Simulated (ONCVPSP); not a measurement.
# Pseudopotential generation for antimony: ONCV, PBE

Do these settings give a usable potential? It is generated, then checked for transferability, scattering, ghosts and hardness.

Method: ONCVPSP 4.0.1, PBE, scalar-relativistic.

### 1 The atom and the settings

Typed settings, in words:

```json
{
 "element": "antimony (Sb, Z = 51)",
 "type": "optimised norm-conserving Vanderbilt (ONCV)",
 "frozen core": "[Ar] 3d10",
 "valence charge": "23",
 "reference configuration": "4s2 4p6 4d10 5s2 5p3",
 "partial waves": "4s+5s: rc 1.50 bohr, ncon 4, nbas 8, qcut 6.8 1/bohr, 2 projectors; 4p+5p: rc 1.15 bohr, ncon 5, nbas 8, qcut 11.8 1/bohr, 3 projectors, debl 3.3 Ha; 4d: rc 1.55 bohr, ncon 4, nbas 8, qcut 11.9 1/bohr, 2 projectors, debl 1.2 Ha",
 "local potential": "polynomial inside 0.85 bohr (lpopt 4, dvloc0 1 Ha)",
 "core correction": "not asked for"
}
```

### 2 The generation run

Sb.dat reads:

```
# ATOM AND REFERENCE CONFIGURATION
# atsym  z   nc   nv     iexc    psfile
  Sb 51.00    6    5        4      upf
#
#   n    l    f
    1    0    2.00
    2    0    2.00
    2    1    6.00
    3    0    2.00
    3    1    6.00
    3    2   10.00
    4    0    2.00
    4    1    6.00
    4    2   10.00
    5    0    2.00
    5    1    3.00
#
# PSEUDOPOTENTIAL AND OPTIMIZATION
# lmax
    2
#
#   l,   rc,      ep,       ncon, nbas, qcut
    0    1.50    0.00    4    8    6.80
    1    1.15    0.00    5    8   11.80
    2    1.55    0.00    4    8   11.90
#
# LOCAL POTENTIAL
# lloc, lpopt,  rc(5),   dvloc0
    4    4    0.85    1.00
#
# VANDERBILT-KLEINMAN-BYLANDER PROJECTORs
# l, nproj, debl
    0    2    2.60
    1    3    3.30
    2    2    1.20
#
# MODEL CORE CHARGE
# icmod, fcfact, rcfact
    0    0.00    0.00
#
# LOG DERIVATIVE ANALYSIS
# epsh1, epsh2, depsh
   -7.00    5.00    0.04
#
# OUTPUT GRID
# rlmax, drl
    6.00    0.01
#
# TEST CONFIGURATIONS
# ncnf
    4
# nvcnf
#   n    l    f
    5
    4    0    2.00
    4    1    6.00
    4    2   10.00
    5    0    2.00
    5    1    2.00
#
    5
    4    0    2.00
    4    1    6.00
    4    2   10.00
    5    0    2.00
    5    1    1.00
#
    5
    4    0    2.00
    4    1    6.00
    4    2   10.00
    5    0    2.00
    5    1    0.00
#
    5
    4    0    2.00
    4    1    6.00
    4    2   10.00
    5    0    0.00
    5    1    5.00
#
```

Started as:

```
oncvpsp.x < Sb.dat > Sb.out
```

What the program wrote to Sb.out (without the consistency checks and plot data):

```text
ONCVPSP  (Optimized Norm-Conservinng Vanderbilt PSeudopotential)
scalar-relativistic version 4.0.1

#   n    l    f        energy (Ha)
    1    0    2.00    -1.1137177E+03
    2    0    2.00    -1.6947481E+02
    2    1    6.00    -1.5214197E+02
    3    0    2.00    -3.3226150E+01
    3    1    6.00    -2.7576610E+01
    3    2   10.00    -1.8957814E+01
    4    0    2.00    -5.4695594E+00
    4    1    6.00    -3.7406078E+00
    4    2   10.00    -1.2313839E+00
    5    0    2.00    -4.7152657E-01
    5    1    3.00    -1.7742736E-01

Reference configufation results
  iterations    25
  all-electron total energy (Ha)   -6.48145081D+03

Begin loop to  construct optimized pseudo wave functions
and semi-local pseudopoentials for all angular momenta

Calculating optimized projector #   1

 for l=   0

    Fraction of norm inside rc  0.986198
    Optimizing pswf for qcut=   6.80 a_B^-1,  ecut=  23.12 Ha
    Residual kinetic energy error=  5.16D-05 Ha

    Energy error per electron        Cutoff
         Ha          eV             Ha
         0.01000     0.27211        9.48
         0.00100     0.02721       12.01
         0.00010     0.00272       20.76
         0.00001     0.00027       72.52

Calculating optimized projector #   2

 for l=   0

    Fraction of norm inside rc  0.153461
    Optimizing pswf for qcut=   6.80 a_B^-1,  ecut=  23.12 Ha
    Residual kinetic energy error=  3.05D-04 Ha

    Energy error per electron        Cutoff
         Ha          eV             Ha
         0.01000     0.27211        8.56
         0.00100     0.02721       18.84
         0.00010     0.00272       40.49
         0.00001     0.00027      100.70

   Wellstate for l =  1  n =  7
     eigenvalue =   3.1226
     asymptotic potential =   3.6226
     half-point radius =  3.3793

Calculating optimized projector #   1

 for l=   1

    Fraction of norm inside rc  0.848952
    Optimizing pswf for qcut=  11.78 a_B^-1,  ecut=  69.44 Ha
    Residual kinetic energy error=  8.68D-05 Ha

    Energy error per electron        Cutoff
         Ha          eV             Ha
         0.01000     0.27211       45.96
         0.00100     0.02721       58.08
         0.00010     0.00272       69.38
         0.00001     0.00027      144.00

Calculating optimized projector #   2

 for l=   1

    Fraction of norm inside rc  0.032178
    Optimizing pswf for qcut=  11.78 a_B^-1,  ecut=  69.44 Ha
    Residual kinetic energy error=  1.36D-05 Ha

    Energy error per electron        Cutoff
         Ha          eV             Ha
         0.01000     0.27211       17.32
         0.00100     0.02721       48.13
         0.00010     0.00272       60.86
         0.00001     0.00027       71.27

Calculating optimized projector #   3

 for l=   1

    Fraction of norm inside rc  0.034177
    Optimizing pswf for qcut=  11.78 a_B^-1,  ecut=  69.44 Ha
    Residual kinetic energy error=  3.39D-05 Ha

    Energy error per electron        Cutoff
         Ha          eV             Ha
         0.01000     0.27211       32.01
         0.00100     0.02721       52.78
         0.00010     0.00272       64.72
         0.00001     0.00027       84.84

WARNING wellstate: negative energy specified for n= 5 l=  2
WARNING scattering state with energy  0.25000000
WARNING will be used for the first projector

   Wellstate for l =  2  n =  5
     eigenvalue =   0.2500
     asymptotic potential =   0.7500
     half-point radius =  5.4929

Calculating optimized projector #   1

 for l=   2

    Fraction of norm inside rc  0.890152
    Optimizing pswf for qcut=  11.91 a_B^-1,  ecut=  70.93 Ha
    Residual kinetic energy error=  8.99D-09 Ha

    Energy error per electron        Cutoff
         Ha          eV             Ha
         0.01000     0.27211       35.30
         0.00100     0.02721       43.81
         0.00010     0.00272       51.14
         0.00001     0.00027       56.91

Calculating optimized projector #   2

 for l=   2

    Fraction of norm inside rc  0.035398
    Optimizing pswf for qcut=  11.91 a_B^-1,  ecut=  70.93 Ha
    Residual kinetic energy error=  1.17D-09 Ha

    Energy error per electron        Cutoff
         Ha          eV             Ha
         0.01000     0.27211       25.46
         0.00100     0.02721       35.86
         0.00010     0.00272       44.78
         0.00001     0.00027       52.29

Construct Vanderbilt / Kleinmman-Bylander projectors

B matrix Hermiticity error, ll=   0
   1   2    1.0257E-03

  Orthonormal projector coefficients  1.2720E+01  3.1295E+00

B matrix Hermiticity error, ll=   1
   1   2    5.2122E-04
   1   3    1.0337E-03
   2   3   -1.4292E-04

  Orthonormal projector coefficients  1.6660E+01  3.3371E+00  4.3264E-01

B matrix Hermiticity error, ll=   2
   1   2    1.4360E-04

  Orthonormal projector coefficients -6.8467E+00  1.8437E+00

Pseudoatom total energy -240.096353

Diagnostic tests using Vanderbilt-Kleinman-Bylander pseudopotentials
  1 or more projectors used as specified by nproj input data

   l    rcore       rmatch      e in        delta e   norm test  slope test

   0   1.5030359   1.5486713  -5.4695594   0.0000065   1.0003105   1.0002720
   0   1.5030359   1.5486713  -0.4715266   0.0000042   1.0000476   1.0000343

   1   1.1552027   1.1902772  -3.7406078  -0.0000087   1.0002669   1.0002958
   1   1.1552027   1.1902772  -0.1774274   0.0000172   1.0001433   1.0001188
   1   1.1552027   1.1902772   3.1225726   0.0002744   1.0006330   1.0006330

   2   1.5579633   1.6052665  -1.2313839  -0.0001935   1.0002915   1.0002113
   2   1.5579633   1.6052665   0.2500000  -0.0003442   1.0002847   1.0002847

 Testing for bound ghosts
   n   l    E NL Schr. Eq   E Basis Diag.   E Cutoff

   1   0       -5.469553       -5.469548    117.64
   2   0       -0.471522       -0.450855    117.64

   2   1       -3.740617       -3.740597    296.86
   3   1       -0.177410        0.089576    296.86

   3   2       -1.231577       -1.231538    142.48

 Testing for highly-localized positive-energy ghosts
       l    <radius>/rc     E Basis Diag.   E Cutoff

Test configuration 0

   n   l     f        eae           eps        diff
   1   0  2.0000-1113.71769235
   2   0  2.0000 -169.47480926
   2   1  6.0000 -152.14197159
   3   0  2.0000  -33.22614957
   3   1  6.0000  -27.57660970
   3   2 10.0000  -18.95781436
   4   0  2.0000   -5.46955942   -5.46955297    6.45D-06
   4   1  6.0000   -3.74060781   -3.74061651   -8.70D-06
   4   2 10.0000   -1.23138386   -1.23157736   -1.93D-04
   5   0  2.0000   -0.47152657   -0.47152237    4.20D-06
   5   1  3.0000   -0.17742736   -0.17741020    1.72D-05

    Total energies and differences
      AE_ref= -6.48145081D+03  AE_tst= -6.48145081D+03  dif=  0.00D+00
      PS_ref= -2.40096353D+02  PS_tst= -2.40096353D+02  dif=  3.41D-13
      PSP excitation error= -3.41D-13

Test configuration 1

   n   l     f        eae           eps        diff
   1   0  2.0000-1114.03413789
   2   0  2.0000 -169.78975401
   2   1  6.0000 -152.45709383
   3   0  2.0000  -33.54052377
   3   1  6.0000  -27.89099726
   3   2 10.0000  -19.27218047
   4   0  2.0000   -5.78291286   -5.78290645    6.41D-06
   4   1  6.0000   -4.05387737   -4.05380634    7.10D-05
   4   2 10.0000   -1.54373569   -1.54389537   -1.60D-04
   5   0  2.0000   -0.75847059   -0.75846400    6.59D-06
   5   1  2.0000   -0.44074538   -0.44071282    3.26D-05

    Total energies and differences
      AE_ref= -6.48145081D+03  AE_tst= -6.48114516D+03  dif=  3.06D-01
      PS_ref= -2.40096353D+02  PS_tst= -2.39790649D+02  dif=  3.06D-01
      PSP excitation error= -5.02D-05

Test configuration 2

   n   l     f        eae           eps        diff
   1   0  2.0000-1114.40503870
   2   0  2.0000 -170.15759820
   2   1  6.0000 -152.82527887
   3   0  2.0000  -33.90719696
   3   1  6.0000  -28.25769439
   3   2 10.0000  -19.63884373
   4   0  2.0000   -6.14729266   -6.14744436   -1.52D-04
   4   1  6.0000   -4.41798677   -4.41780478    1.82D-04
   4   2 10.0000   -1.90576267   -1.90585693   -9.43D-05
   5   0  2.0000   -1.08105357   -1.08105617   -2.60D-06
   5   1  1.0000   -0.73798249   -0.73792247    6.00D-05

    Total energies and differences
      AE_ref= -6.48145081D+03  AE_tst= -6.48055833D+03  dif=  8.92D-01
      PS_ref= -2.40096353D+02  PS_tst= -2.39203717D+02  dif=  8.93D-01
      PSP excitation error= -1.53D-04

Test configuration 3

   n   l     f        eae           eps        diff
   1   0  2.0000-1114.82081685
   2   0  2.0000 -170.56853830
   2   1  6.0000 -153.23674348
   3   0  2.0000  -34.31627465
   3   1  6.0000  -28.66680760
   3   2 10.0000  -20.04791085
   4   0  2.0000   -6.55256835   -6.55307068   -5.02D-04
   4   1  6.0000   -4.82272418   -4.82239528    3.29D-04
   4   2 10.0000   -2.30697675   -2.30696200    1.47D-05
   5   0  2.0000   -1.42976855   -1.42979800   -2.94D-05

    Total energies and differences
      AE_ref= -6.48145081D+03  AE_tst= -6.47966114D+03  dif=  1.79D+00
      PS_ref= -2.40096353D+02  PS_tst= -2.38306385D+02  dif=  1.79D+00
      PSP excitation error= -3.00D-04

Test configuration 4

   n   l     f        eae           eps        diff
   1   0  2.0000-1113.82404251
   2   0  2.0000 -169.57912532
   2   1  6.0000 -152.24601098
   3   0  2.0000  -33.33192349
   3   1  6.0000  -27.68232163
   3   2 10.0000  -19.06338401
   4   0  2.0000   -5.57482846   -5.57760278   -2.77D-03
   4   1  6.0000   -3.84521792   -3.84630273   -1.08D-03
   4   2 10.0000   -1.33144523   -1.33180437   -3.59D-04
   5   1  5.0000   -0.21843742   -0.21844192   -4.50D-06

    Total energies and differences
      AE_ref= -6.48145081D+03  AE_tst= -6.48084697D+03  dif=  6.04D-01
      PS_ref= -2.40096353D+02  PS_tst= -2.39492323D+02  dif=  6.04D-01
      PSP excitation error= -1.87D-04
```

Wall time 3.6 s (1 thread of Intel Xeon 6975P-C, shared host).

The projector energies used in the d channel were -1.231, 0.250 Ha; the program set a typed value aside.

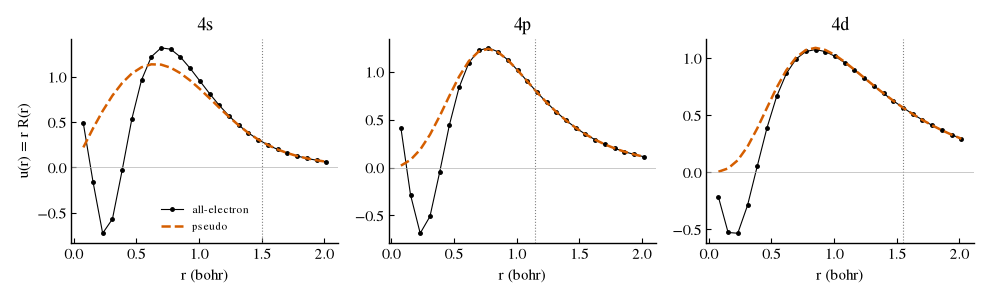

Bound waves of the atom and their pseudo partners (4s, 4p, 4d), with the matching radii dotted. The curves join 26 sampled radii, too few to resolve the innermost nodes.

### 3 The configuration tests of the same run

Excitation and ionisation energies from 4s2 4p6 4d10 5s2 5p3, with the error of the potential.

```tsv
valence configuration	charge	ΔE all-electron (eV)	error AE − PS (meV)
4s2 4p6 4d10 5s2 5p2	+1	8.317	-1.4
4s2 4p6 4d10 5s2 5p1	+2	24.286	-4.2
4s2 4p6 4d10 5s2 5p0	+3	48.699	-8.2
4s2 4p6 4d10 5s0 5p5	0	16.431	-5.1
```

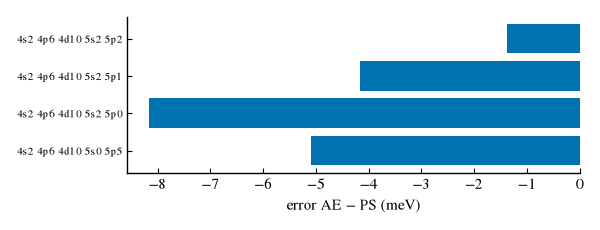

Error of the potential in each test configuration.

### 4 Logarithmic derivatives

Taken from the files of the generation run. The phase is arctan(r·R′/R) of the radial function R, unwrapped, with energies in Ha. A pole is an energy at which the radial function vanishes at the test radius. The pseudo phase is shifted by a multiple of π to meet the all-electron one at the reference energy. Levels narrower than the energy grid can be missing from the poles. The last column is the largest difference on the grid between −0.5 and +0.5 Ha.

| channel | radius (bohr) | reference (Ha) | poles AE | poles PS | window around the reference with phases within 0.05 rad (Ha) | largest difference near zero (rad) |
| --- | --- | --- | --- | --- | --- | --- |
| s | 1.52 | -0.47 | -5.26 | -5.26 | the whole range | 0.001 |
| p | 1.17 | -0.18 | -1.85 | -1.85 | the whole range | 0.000 |
| d | 1.58 | -1.23 | -0.63 | -0.63 | the whole range | 0.000 |

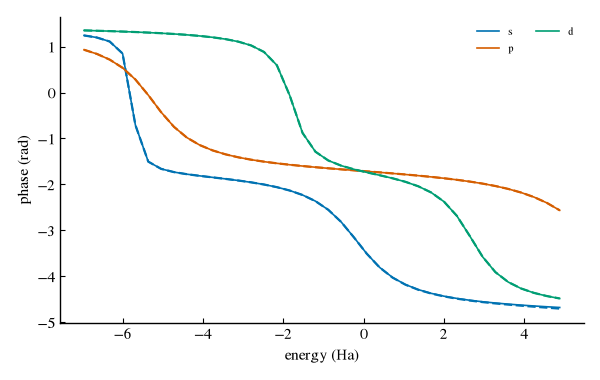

All-electron (solid) and pseudo (dashed) phases against energy.

### 5 Convergence and ghost test

From the same output: the cutoffs (Ha) at which the residual kinetic energy of the hardest occupied pseudo-wave falls to 1 and 0.1 mHa per electron are 58 Ha and 69 Ha.

The program's own ghost test: no bound ghost flagged; no localised positive-energy state flagged.

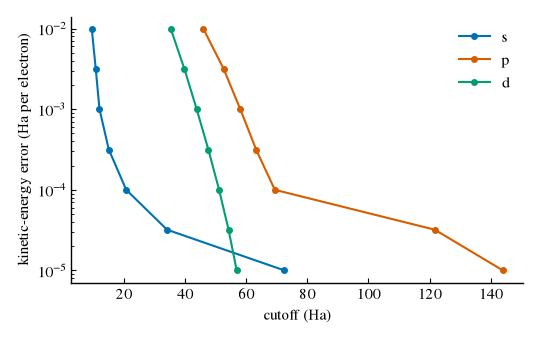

Convergence profile of the first projector's wave in each channel.

### 6 Outcome

```
                                                quantity                               value
  cutoffs for 1 and 0.1 mHa per electron, occupied waves                     58 Ha and 69 Ha
                                            bound ghosts                          none found
                                          GHOST(+) flags                  none at low energy
                            largest test error (AE − PS)  -8.2 meV, for 4s2 4p6 4d10 5s2 5p0
largest phase difference near zero energy, channels read                           0.001 rad
                 projector energies reset by the program                 d: -1.231, 0.250 Ha
```

In words: By total energies transferability is good: the largest error is 8.2 meV on 48.7 eV, for 4s2 4p6 4d10 5s2 5p0. The potential is hard: the looser tolerance needs 58 Ha. At the looser tolerance the 4p wave is the slowest; 5p needs 48 Ha. It is free of bound ghosts as far as tested. Near zero energy the phases of the channels with partial waves agree within 0.001 rad. All of this concerns the isolated atom, not yet a solid.
